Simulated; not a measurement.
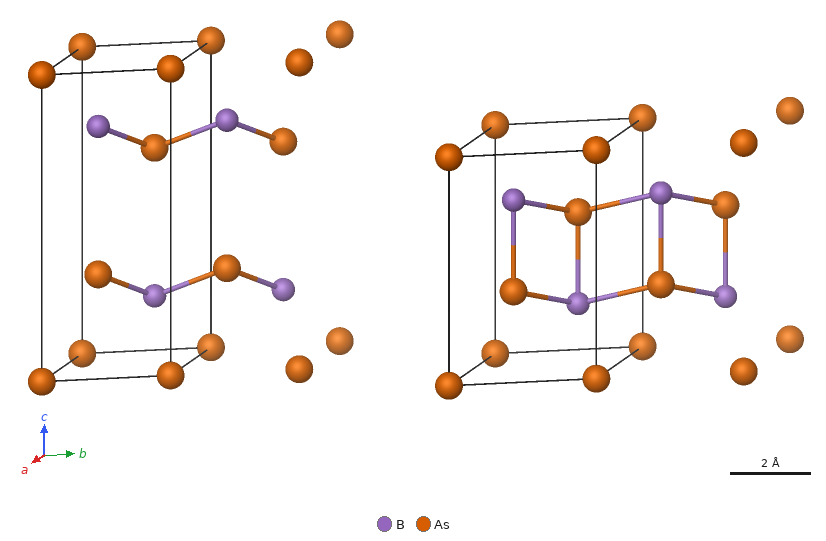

Two geometries of solid B2As3 (built on the A-type sesquioxide_164 type) (coarse preliminary run), drawn at one scale. One is the start of a relaxation, the other its converged end. Style: ball-and-stick. Shown: the cell of the calculation, repeated 1 × 2 × 1 with one cell outlined, slightly off an axis.

Computed with an electronic-structure code, DFT r2SCAN, scalar-relativistic, plane waves, PAW. Set-up: plane-wave cutoff 500 eV; k-point mesh 6 × 6 × 4; occupations gaussian; smearing width 0.1 eV; no spin polarisation; cell and atoms relaxed; force threshold 0.04 eV/Å; at most 70 steps.

Q: Which one is relaxed?

A: The left one is the relaxed one. Case: A-type sesquioxide type (P-3m1, No. 164). The largest moves relative to the cell, 0.34 Å, are those of As atoms. By element the largest moves are As 0.34 Å, B 0.32 Å. The drawn cell changes as follows: a = b 3.796 → 3.316 Å (−12.6 %), c 5.905 → 7.925 Å (+34.2 %); the volume changes by +2.4 %. Some distances before and after: As–B 2.362 → 3.823 Å, As–As 2.781 → 3.537 Å, As–As 3.796 → 3.316 Å, As–B 2.286 → 2.094 Å. Near contacts open: As–B (2.36 → 3.82 Å). Bond angles that change, for instance: B–As–B 112.3° → 104.7°, As–B–As 112.3° → 104.7°. The space group stays P-3m1 (No. 164). After 11 accepted moves (13 points after the start) the energy has fallen by 2.719 eV per cell of the calculation. Largest force component: 0.65 eV/Å at the start, 0.038 eV/Å at the end. Pressure: −0.48 GPa at the start and −0.13 GPa at the end. The SCF was repeated twice at an unchanged geometry on a basis and grid sized afresh for the cell, which shifted the energy by 34.6 meV per cell of the calculation at most. Cost: 120 s on 1 thread of Arm Neoverse V2, with other jobs on the host, peak memory 0.56 GiB.
